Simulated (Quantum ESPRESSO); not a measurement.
# K (Im-3m): phonons and their coupling to the electrons, part 2 of 3

Aim: phonons of metallic K (Im-3m) and how strongly they couple to the electrons.

Quantum ESPRESSO 7.5; DFT PBE, scalar-relativistic, plane waves, PseudoDojo norm-conserving pseudopotentials.

So far. Step 2 (A probe with smearing): No gap opens on this mesh, so smearing is kept; the start stands at 0.14 GPa. Step 4 (Self-consistent run for the response): The cell stands at -0.004 GPa, close enough for phonons. The relaxed cell has a = 5.285 Å (conventional setting).

The database entry behind the starting cell lists a temperature near 5 K, so it need not match the best structure at ambient conditions.

## (7) Linear response on the mesh

Linear response treats each wavevector in the unit cell, with no supercell; the 4×4×4 mesh fixes the range of the force constants to be had. The change of the potential is kept for the electron-phonon matrix elements.

File ph.in:

```
phonons
&inputph
   prefix = 'x'
   outdir = './tmp'
   fildyn = 'x.dyn'
   tr2_ph = 1.0d-18
   alpha_mix(1) = 0.4
   nmix_ph = 8
   ldisp = .true.
   nq1 = 4
   nq2 = 4
   nq3 = 4
   electron_phonon = 'interpolated'
   fildvscf = 'dvscf'
   el_ph_sigma = 0.005
   el_ph_nsigma = 10
/
```

Started as:

```sh
> OMP_NUM_THREADS=1 mpirun -n 4 ph.x -nk 4 -in ph.in > ph.out
```

Numbers of over 12 decimals in the logs are rounded to 6 here.

What it wrote:

```text
[banners, grids, parts of the stress and lines that vanish by symmetry left out]
[banner, memory and clock lines left out]
Program PHONON v.7.5

     ./tmp/x.save/

     IMPORTANT: XC functional enforced from input :
     Exchange-correlation= PBE
                           (   1   4   3   4   0   0   0)
     Any further DFT definition will be discarded
     Please, verify this is what you really want

     G-vector sticks info

     Reading collected, re-writing distributed wavefunctions in ./tmp/

     Dynamical matrices for ( 4, 4, 4)  uniform grid of q-points
     (   8 q-points):
       N         xq(1)         xq(2)         xq(3)
       1   0.000000000   0.000000000   0.000000000
       2   0.216506351   0.216506351   0.000000000
[...]
Number and degeneracy of irreps per q-point
       N         xq(1)         xq(2)         xq(3)   N irreps
       1   0.000000000   0.000000000   0.000000000       1
        3
       2   0.216506351   0.216506351   0.000000000       3
     No degeneracy
[...]
No degeneracy
[...]
No degeneracy
[...]
3
[...]
1   2
       7  -0.866025404  -0.216506351  -0.216506351       3
     No degeneracy
       8  -0.866025404  -0.866025404  -0.866025404       1
        3

     Saving dvscf to file. Distribute only q points, not irreducible representations.

     Calculation of q =    0.0000000   0.0000000   0.0000000

     phonons

     bravais-lattice index     =            0
     lattice parameter (alat)  =       8.6486  a.u.
     unit-cell volume          =     497.9767 (a.u.)^3
     number of atoms/cell      =            1
     number of atomic types    =            1
     kinetic-energy cut-off    =      74.0000  Ry
     charge density cut-off    =     296.0000  Ry
     convergence threshold     =      1.0E-18
     beta                      =       0.4000
     number of iterations used =            8
     Exchange-correlation= PBE
                           (   1   4   3   4   0   0   0)

     celldm(1)=    8.64856  celldm(2)=    0.00000  celldm(3)=    0.00000
     celldm(4)=    0.00000  celldm(5)=    0.00000  celldm(6)=    0.00000

     crystal axes: (cart. coord. in units of alat)
               a(1) = ( -0.5774  0.5774  0.5774 )
               a(2) = (  0.5774 -0.5774  0.5774 )
               a(3) = (  0.5774  0.5774 -0.5774 )

     reciprocal axes: (cart. coord. in units 2 pi/alat)
               b(1) = ( -0.0000  0.8660  0.8660 )
               b(2) = (  0.8660 -0.0000  0.8660 )
               b(3) = (  0.8660  0.8660  0.0000 )

     Atoms inside the unit cell:

     Cartesian axes

     site n.  atom      mass           positions (alat units)
        1  K      39.0983   tau(    1) = (    0.00000    0.00000    0.00000  )

     Computing dynamical matrix for
                    q = (   0.0000000   0.0000000   0.0000000 )

     49 Sym.Ops. (with q -> -q+G )

     G cutoff =  560.8145  (  42891 G-vectors)     FFT grid: ( 48, 48, 48)

     number of k points=    72  Marzari-Vanderbilt smearing, width (Ry)=  0.0200

     PseudoPot. # 1 for K  read from file:
     ./pseudo/K.upf
     Pseudo is Norm-conserving + core correction, Zval =  9.0

     Mode symmetry, O_h (m-3m)  point group:

     Atomic displacements:
     There are    1 irreducible representations

     Representation     1      3 modes -  To be done

     Alpha used in Ewald sum =   2.8000

     Representation #   1 modes #   1   2   3

     Self-consistent Calculation
      iter #   1   av.it.:   6.6
      thresh= 1.000E-02 alpha_mix =  0.400 |ddv_scf|^2 =  3.465E-07
      iter #   2   av.it.:  10.3
      thresh= 5.886E-05 alpha_mix =  0.400 |ddv_scf|^2 =  1.898E-08
[...]
End of self-consistent calculation

     Convergence has been achieved

     Number of q in the star =    1
     List of q in the star:
[...]
Diagonalizing the dynamical matrix

     q = (    0.000000000   0.000000000   0.000000000 )

 **************************************************************************
     freq (    1) =       0.050816 [THz] =       1.695033 [cm-1]
     freq (    2) =       0.050816 [THz] =       1.695033 [cm-1]
     freq (    3) =       0.050816 [THz] =       1.695033 [cm-1]
 **************************************************************************

     Mode symmetry, O_h (m-3m)  point group:

     freq (   1-   3) =          1.7  [cm-1]   --> T_1u G_15  G_4- I
     Electron-phonon interaction  ...

     [... narrower broadenings left out ...]
     Gaussian Broadening:   0.020 Ry, ngauss=   0
     DOS =  5.310153 states/spin/Ry/Unit Cell at Ef=  1.789829 eV
     lambda(    1)=  0.0000   gamma=    0.00 GHz
     lambda(    2)=  0.0000   gamma=    0.00 GHz
     lambda(    3)=  0.0000   gamma=    0.00 GHz
     [... wider broadenings left out ...]

     Number of q in the star =    1
     List of q in the star:
[...]
Calculation of q =    0.2165064   0.2165064   0.0000000
     [... set-up and bands at k+q left out ...]

     Mode symmetry, C_2v (mm2)  point group:

     Atomic displacements:
     There are    3 irreducible representations

     Representation     1      1 modes -  To be done

[...]
Message from routine init_vloc:
     Interpolation table for Vloc re-allocated

     Alpha used in Ewald sum =   2.8000

     Representation #   1 mode #   1

     Self-consistent Calculation

[...]
[... iterations left out ...]
[...]
End of self-consistent calculation

     Convergence has been achieved

     Representation #   2 mode #   2

[...]
[... iterations left out ...]
[...]
Convergence has been achieved

[...]
Convergence has been achieved

[...]
Diagonalizing the dynamical matrix

     q = (    0.216506351   0.216506351   0.000000000 )

[...]
freq (    1) =       0.353853 [THz] =      11.803278 [cm-1]
     freq (    2) =       1.051231 [THz] =      35.065298 [cm-1]
     freq (    3) =       1.626854 [THz] =      54.266016 [cm-1]
[...]
Mode symmetry, C_2v (mm2)  point group:

     freq (   1-   1) =         11.8  [cm-1]   --> B_1  D_3  S_3
     freq (   2-   2) =         35.1  [cm-1]   --> B_2  D_4  S_4
     freq (   3-   3) =         54.3  [cm-1]   --> A_1  D_1  S_1
     Electron-phonon interaction  ...

     [... narrower broadenings left out ...]
     Gaussian Broadening:   0.020 Ry, ngauss=   0
     DOS =  5.310153 states/spin/Ry/Unit Cell at Ef=  1.789829 eV
     lambda(    1)=  0.0000   gamma=    0.02 GHz
     lambda(    2)=  0.0041   gamma=    0.02 GHz
     lambda(    3)=  0.1296   gamma=    1.74 GHz
     [... wider broadenings left out ...]

[...]
[... set-up and bands at k+q left out ...]

     Mode symmetry, D_2h (mmm)  point group:

[...]
Convergence has been achieved

[...]
Convergence has been achieved

[...]
Convergence has been achieved

[...]
q = (   -0.433012702  -0.433012702   0.000000000 )

[...]
freq (    1) =       0.485968 [THz] =      16.210150 [cm-1]
     freq (    2) =       1.488697 [THz] =      49.657582 [cm-1]
     freq (    3) =       2.293643 [THz] =      76.507698 [cm-1]
[...]
Mode symmetry, D_2h (mmm)  point group:

     freq (   1-   1) =         16.2  [cm-1]   --> B_2u
     freq (   2-   2) =         49.7  [cm-1]   --> B_1u
     freq (   3-   3) =         76.5  [cm-1]   --> B_3u
[...]
lambda(    1)=  0.0000   gamma=    0.07 GHz
     lambda(    2)=  0.0047   gamma=    0.05 GHz
     lambda(    3)=  0.0892   gamma=    2.38 GHz
[...]
Mode symmetry, C_s (m)     point group:

[...]
Convergence has been achieved

[...]
Convergence has been achieved

[...]
Convergence has been achieved

[...]
q = (    0.433012702   0.216506351   0.216506351 )

[...]
freq (    1) =       0.905323 [THz] =      30.198317 [cm-1]
     freq (    2) =       1.626600 [THz] =      54.257539 [cm-1]
     freq (    3) =       2.113210 [THz] =      70.489090 [cm-1]
[...]
Mode symmetry, C_s (m)     point group:

     freq (   1-   1) =         30.2  [cm-1]   --> A'
     freq (   2-   2) =         54.3  [cm-1]   --> A''
     freq (   3-   3) =         70.5  [cm-1]   --> A'
[...]
lambda(    1)=  0.0255   gamma=    0.11 GHz
     lambda(    2)=  0.0302   gamma=    0.40 GHz
     lambda(    3)=  0.0773   gamma=    1.75 GHz
[...]
Mode symmetry, T_d (-43m)  point group:

[...]
Representation #   1 modes #   1   2   3

[...]
Convergence has been achieved

[...]
q = (    0.433012702   0.433012702   0.433012702 )

[...]
freq (    1) =       1.731115 [THz] =      57.743768 [cm-1]
     freq (    2) =       1.731115 [THz] =      57.743768 [cm-1]
     freq (    3) =       1.731115 [THz] =      57.743768 [cm-1]
[...]
Mode symmetry, T_d (-43m)  point group:

     freq (   1-   3) =         57.7  [cm-1]   --> T_2  G_15 P_4
[...]
lambda(    1)=  0.0515   gamma=    0.78 GHz
     lambda(    2)=  0.0517   gamma=    0.78 GHz
     lambda(    3)=  0.0510   gamma=    0.78 GHz
[...]
Mode symmetry, C_4v (4mm)  point group:

[...]
Convergence has been achieved

     Representation #   2 modes #   2   3

[...]
Convergence has been achieved

[...]
q = (    0.000000000   0.000000000   0.433012702 )

[...]
freq (    1) =       1.512739 [THz] =      50.459528 [cm-1]
     freq (    2) =       1.512739 [THz] =      50.459528 [cm-1]
     freq (    3) =       1.617660 [THz] =      53.959313 [cm-1]
[...]
Mode symmetry, C_4v (4mm)  point group:

     freq (   1-   2) =         50.5  [cm-1]   --> E    G_5 D_5
     freq (   3-   3) =         54.0  [cm-1]   --> A_1  G_1 D_1
[...]
lambda(    1)=  0.0107   gamma=    0.12 GHz
     lambda(    2)=  0.0110   gamma=    0.13 GHz
     lambda(    3)=  0.1291   gamma=    1.71 GHz
[...]
Calculation of q =   -0.8660254  -0.2165064  -0.2165064
     [... set-up and bands at k+q left out ...]

     Mode symmetry, C_2v (mm2)  point group:

     Atomic displacements:
     There are    3 irreducible representations

[...]
Representation     3      1 modes -  To be done

     Alpha used in Ewald sum =   2.8000

[...]
Convergence has been achieved

     Representation #   2 mode #   2

[...]
Convergence has been achieved

     Representation #   3 mode #   3

     Self-consistent Calculation

[...]
[... iterations left out ...]
[...]
End of self-consistent calculation

     Convergence has been achieved

[...]
Diagonalizing the dynamical matrix

     q = (   -0.866025404  -0.216506351  -0.216506351 )

[...]
freq (    1) =       1.502872 [THz] =      50.130430 [cm-1]
     freq (    2) =       1.864167 [THz] =      62.181906 [cm-1]
     freq (    3) =       2.225875 [THz] =      74.247211 [cm-1]
[...]
Mode symmetry, C_2v (mm2)  point group:

     freq (   1-   1) =         50.1  [cm-1]   --> A_1  D_1  S_1
     freq (   2-   2) =         62.2  [cm-1]   --> B_1  D_3  S_3
     freq (   3-   3) =         74.2  [cm-1]   --> B_2  D_4  S_4
     Electron-phonon interaction  ...

     [... narrower broadenings left out ...]
     Gaussian Broadening:   0.020 Ry, ngauss=   0
     DOS =  5.310153 states/spin/Ry/Unit Cell at Ef=  1.789829 eV
     lambda(    1)=  0.0285   gamma=    0.33 GHz
     lambda(    2)=  0.0104   gamma=    0.18 GHz
     lambda(    3)=  0.0522   gamma=    1.31 GHz
     [... wider broadenings left out ...]

[...]
Calculation of q =   -0.8660254  -0.8660254  -0.8660254
     [... set-up and bands at k+q left out ...]

     Mode symmetry, O_h (m-3m)  point group:

     Atomic displacements:
     There are    1 irreducible representations

     Representation     1      3 modes -  To be done

     Alpha used in Ewald sum =   2.8000

     Representation #   1 modes #   1   2   3

     Self-consistent Calculation

      iter #   1   av.it.:   6.8
      thresh= 1.000E-02 alpha_mix =  0.400 |ddv_scf|^2 =  8.144E-07

      [... iterations left out ...]
      iter #   9   av.it.:  11.1
      thresh= 3.579E-10 alpha_mix =  0.400 |ddv_scf|^2 =  6.425E-20

     End of self-consistent calculation

     Convergence has been achieved

     Number of q in the star =    1
     List of q in the star:
          1  -0.866025404  -0.866025404  -0.866025404

     Diagonalizing the dynamical matrix

     q = (   -0.866025404  -0.866025404  -0.866025404 )

 **************************************************************************
     freq (    1) =       2.176498 [THz] =      72.600149 [cm-1]
     freq (    2) =       2.176498 [THz] =      72.600149 [cm-1]
     freq (    3) =       2.176498 [THz] =      72.600149 [cm-1]
 **************************************************************************

     Mode symmetry, O_h (m-3m)  point group:

     freq (   1-   3) =         72.6  [cm-1]   --> T_1u G_15  G_4-
     Electron-phonon interaction  ...

     [... narrower broadenings left out ...]
     Gaussian Broadening:   0.020 Ry, ngauss=   0
     DOS =  5.310153 states/spin/Ry/Unit Cell at Ef=  1.789829 eV
     lambda(    1)=  0.0144   gamma=    0.35 GHz
     lambda(    2)=  0.0142   gamma=    0.34 GHz
     lambda(    3)=  0.0143   gamma=    0.34 GHz
     [... wider broadenings left out ...]

     Number of q in the star =    1
     List of q in the star:
          1  -0.866025404  -0.866025404  -0.866025404


[key lines of the parts left out:]
the Fermi energy is     1.7949 ev
```

Run time: 64 min. Hardware: 4 MPI ranks of Intel Xeon at 2.70GHz, shared host; 4.3 h of CPU time.

Numbers from this step:

```
largest acoustic frequency at the zone centre before the sum rule  : 1.7 cm⁻¹
lowest mode on the q mesh (acoustic ones at the zone centre apart) : 11.8 cm⁻¹
```

Frequencies (cm⁻¹) at each irreducible wavevector; negative means imaginary. Frequencies by wavevector:

```csv
q (fractions),star,mode 1,mode 2,mode 3
0 0 0,1,1.7,1.7,1.7
0 0 0.25,12,11.8,35.07,54.27
0 0 -0.5,6,16.21,49.66,76.51
0 0.25 0.25,24,30.2,54.26,70.49
0.25 0.25 0.25,2,57.74,57.74,57.74
0.25 0.25 -0.25,6,50.46,50.46,53.96
0.25 -0.5 -0.5,12,50.13,62.18,74.25
-0.5 -0.5 -0.5,1,72.6,72.6,72.6
```

Couplings of single modes at a Gaussian broadening of 0.02 Ry, as ph.x prints them; it sets λ to zero for modes under 20 cm⁻¹. Mode couplings:

```csv
q (fractions),mode,frequency (cm⁻¹),λ,linewidth γ (GHz)
0 0 0.25,1,11.8,0,0.02
0 0 0.25,2,35.07,0.0041,0.02
0 0 0.25,3,54.27,0.1296,1.74
0 0 -0.5,1,16.21,0,0.07
0 0 -0.5,2,49.66,0.0047,0.05
0 0 -0.5,3,76.51,0.0892,2.38
0 0.25 0.25,1,30.2,0.0255,0.11
0 0.25 0.25,2,54.26,0.0302,0.4
0 0.25 0.25,3,70.49,0.0773,1.75
0.25 0.25 0.25,1,57.74,0.0515,0.78
0.25 0.25 0.25,2,57.74,0.0517,0.78
0.25 0.25 0.25,3,57.74,0.051,0.78
0.25 0.25 -0.25,1,50.46,0.0107,0.12
0.25 0.25 -0.25,2,50.46,0.011,0.13
0.25 0.25 -0.25,3,53.96,0.1291,1.71
0.25 -0.5 -0.5,1,50.13,0.0285,0.33
0.25 -0.5 -0.5,2,62.18,0.0104,0.18
0.25 -0.5 -0.5,3,74.25,0.0522,1.31
-0.5 -0.5 -0.5,1,72.6,0.0144,0.35
-0.5 -0.5 -0.5,2,72.6,0.0142,0.34
-0.5 -0.5 -0.5,3,72.6,0.0143,0.34
```

The acoustic modes at Γ come out as far as 1.7 cm⁻¹ from zero, where they should vanish, a small numerical error.

## (8) Force constants in real space

The dynamical matrices of the mesh are Fourier-transformed to force constants in real space.

File q2r.in:

```
&input
   fildyn = 'x.dyn'
   zasr = 'crystal'
   flfrc = 'x.fc'
   la2F = .true.
/
```

Started as:

```sh
> q2r.x < q2r.in > q2r.out
```

What it wrote:

```text
[banners, grids, parts of the stress and lines that vanish by symmetry left out]
[banner, memory and clock lines left out]
Program Q2R v.7.5

  reading grid info from file x.dyn0

  reading force constants from file x.dyn1
  Dielectric Tensor not found
  nqs=            1
 q=   0.00000000  0.00000000  0.00000000
  reading force constants from file x.dyn2
  nqs=           12
 q=   0.21650635  0.21650635  0.00000000
[...]
reading force constants from file x.dyn7
  nqs=           12
[...]
q=  -0.21650635  0.21650635  0.86602540
  reading force constants from file x.dyn8
  nqs=            1
 q=  -0.86602540 -0.86602540 -0.86602540

      q-space grid ok, #points =   64

      fft-check success (sum of imaginary terms < 10^-12)

   Preparing gamma for a2F

 Broadening =      0.005
      q-space grid ok, #points =   64

      fft-check success (sum of imaginary terms < 10^-12)

 Broadening =      0.010
[...]
Broadening =      0.045
      q-space grid ok, #points =   64

      fft-check success (sum of imaginary terms < 10^-12)

 Broadening =      0.050
      q-space grid ok, #points =   64

      fft-check success (sum of imaginary terms < 10^-12)
```

The job ended after 0.77 s (1 thread).

## (9) Dispersion

From the force constants any wavevector is cheap; points of the mesh come back as solved, but for the sum rule and, in polar crystals, the LO-TO term at Γ; the rest is interpolation.

File matdyn.in:

```
&input
   asr = 'crystal'
   flfrc = 'x.fc'
   flfrq = 'x.freq'
   flvec = 'x.modes'
   q_in_band_form = .true.
   q_in_cryst_coord = .true.
/
8
  0.0000000   0.0000000   0.0000000  12  ! GAMMA
  0.5000000  -0.5000000   0.5000000  12  ! H
 -0.0000000  -0.0000000   0.5000000  12  ! N
  0.0000000   0.0000000   0.0000000  12  ! GAMMA
  0.2500000   0.2500000   0.2500000  12  ! P
  0.5000000  -0.5000000   0.5000000   1  ! H
  0.2500000   0.2500000   0.2500000  12  ! P
 -0.0000000  -0.0000000   0.5000000   1  ! N
```

Started as:

```sh
> matdyn.x -in matdyn.in > matdyn.out
```

What it wrote:

```text
[banner, memory and clock lines left out]
Program MATDYN v.7.5

 mass for atomic type   1 not given; uses mass from file x.fc
 Norm of the difference between old and new effective charges:    0.000000

 Norm of the difference between old and new force-constants:   1.8403e-06

     Message from routine matdyn:
     Z* not found in file x.fc, TO-LO splitting at q=0 will be absent!
     Message from routine matdyn:
     Z* not found in file x.fc, TO-LO splitting at q=0 will be absent!

Note: The following floating-point exceptions are signalling: IEEE_UNDERFLOW_FLAG
```

The job ended after 0.71 s (1 thread).

This step gave:

| Quantity | Value |
| --- | --- |
| lowest frequency on the path | 0 cm⁻¹ |
| mean frequency | 50 cm⁻¹ |
| Debye temperature (second moment) | 99 K |
| logarithmic mean frequency | 46 cm⁻¹ |

Matdyn.x, sum rule crystal. The phonon branches at the labelled points (cm⁻¹):

```csv
point,branch 1,branch 2,branch 3
Γ,0,0,0
H,73,73,73
N,16,50,76
Γ,0,0,0
P,58,58,58
H,73,73,73
jump to P,58,58,58
N,16,50,76
```

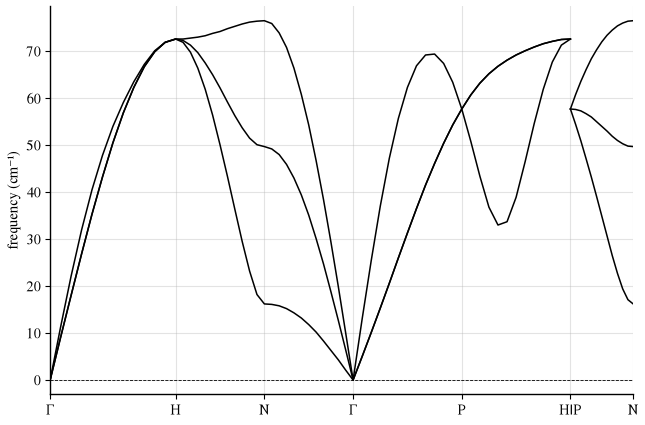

Phonon branches along the path.

Lowest modes at the softest wavevector of the mesh; phase exp(i q.(R + tau)). Modes at q = (0.000, 0.000, 0.250):

```csv
mode,frequency (cm⁻¹)
1,11.8
2,35.1
3,54.3
```

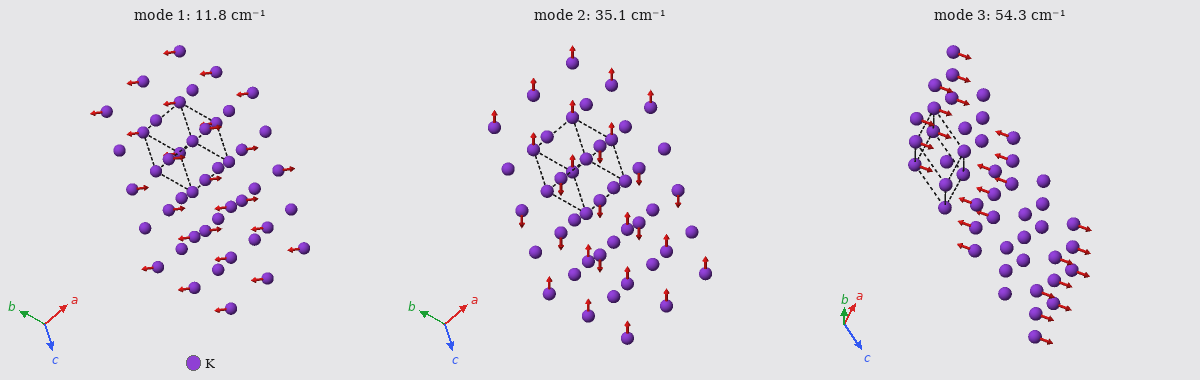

Displacement patterns of modes 1, 2 and 3 at q = (0.000, 0.000, 0.250); arrows are exaggerated. 2×2×4 cells are drawn. The axes are those of the cell as run, not the conventional ones. Some periodic images of atoms are drawn too.

Force constants by pair (phonopy on the run's constants); pairs near half the supercell's span include their periodic images. Pair force constants, by row:

```csv
atom,neighbour,distance (Å),third of the trace (eV/Å²),along the pair's line (eV/Å²)
K1,itself,0,0.4056,–
K1,K,4.577,-0.0459,-0.1485
K1,K,5.285,-0.0083,-0.0194
K1,K,7.474,0.002,0.0049
```

Harmonic mean-square displacement, third of the trace. Mean-square displacements:

```csv
T (K),K1 U_eq (Å²)
0,0.01056
100,0.05346
300,0.1576
600,0.3148
```

Mode patterns, pair constants, displacements and means over the zone were worked out by phonopy from the force constants of q2r.x.

All branches are real along the path.

(Part 2 of 3 ends here.)

[Host names and launcher messages were left out of these logs when they were recorded.]

[Logs are printed without paths, hosts, clocks, repeated set-up lines and the standing remarks that a program may print on its own settings, such as how far it seeks lower states.]

[Hosts, paths, dates, database ids (printed as entryN), source tags and the programs' standing remarks are cut or masked in the printed files.]
